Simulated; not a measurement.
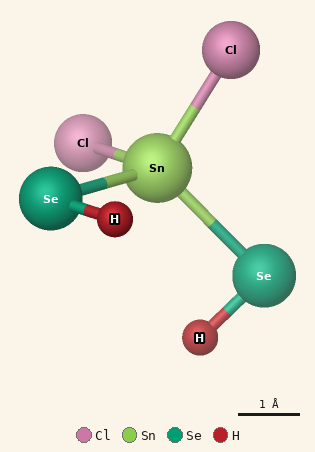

This is the input geometry for a relaxation of SnH2Se2Cl2. The picture is a ball-and-stick view, seen from a free direction.

The start comes from PBE-D4/def2-SVP.

Method: RKS PBE0-D4/def2-TZVP.

The input:
```yaml
crystal:
  periodic: [false, false, false]
  atoms:
    - {symbol: Cl, position_ang: [-0.703000, -2.652974, -0.447690]}
    - {symbol: Sn, position_ang: [0.147720, -0.551453, 0.230985]}
    - {symbol: Cl, position_ang: [1.647151, -0.950985, 2.017621]}
    - {symbol: Se, position_ang: [-1.636294, 0.960712, 1.241063]}
    - {symbol: Se, position_ang: [1.309388, 0.358980, -1.844765]}
    - {symbol: H, position_ang: [-2.253450, 1.120957, -0.103302]}
    - {symbol: H, position_ang: [1.549785, 1.646763, -1.139612]}
basis:
  gaussian: {orbitals: def2-TZVP}
hamiltonian: {xc: pbe0, dispersion: d4}
relax: {f_tol: 0.005, max_steps: 150}
```

Run as
```bash
dft run in.yaml --threads 4 --pin off --events-out ev --progress --plain --max-ram 11315MiB
```

**What does the optimiser find from here?**

Over 5 geometry steps the energy falls by 1.50 kcal/mol. Largest force component: 0.63 eV/Å at the start, 0.0034 eV/Å at the end. The largest move after the best rigid fit is that of Cl1, 0.059 Å. By element the largest moves are Cl 0.059 Å, Se 0.038 Å, H 0.028 Å, Sn 0.010 Å. Near-neighbour distances that change, for instance: Cl1–Sn2 2.367 → 2.315 Å, Sn2–Se4 2.547 → 2.504 Å, Se4–H6 1.488 → 1.471 Å.

Final geometry:

```xyz
7

Cl   -0.6862   -2.6005   -0.4279
Sn    0.1466   -0.5423    0.2287
Cl    1.6158   -0.9440    1.9726
Se   -1.6128    0.9370    1.2221
Se    1.2930    0.3482   -1.8117
H    -2.2291    1.1062   -0.1026
H     1.5340    1.6274   -1.1269
```

The end point in the same view:

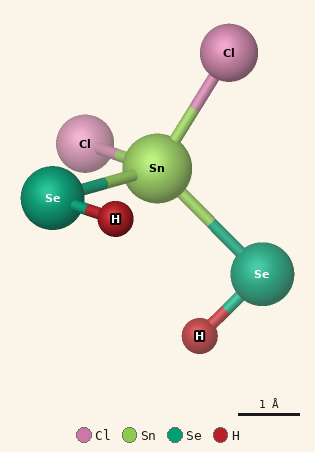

Run time: the PBE0-D4/def2-TZVP relaxation behind this (7 atoms in its input) took 63 s (wall time) on 4 threads of Arm Neoverse V2. The host was shared with other jobs. The program was a development build.
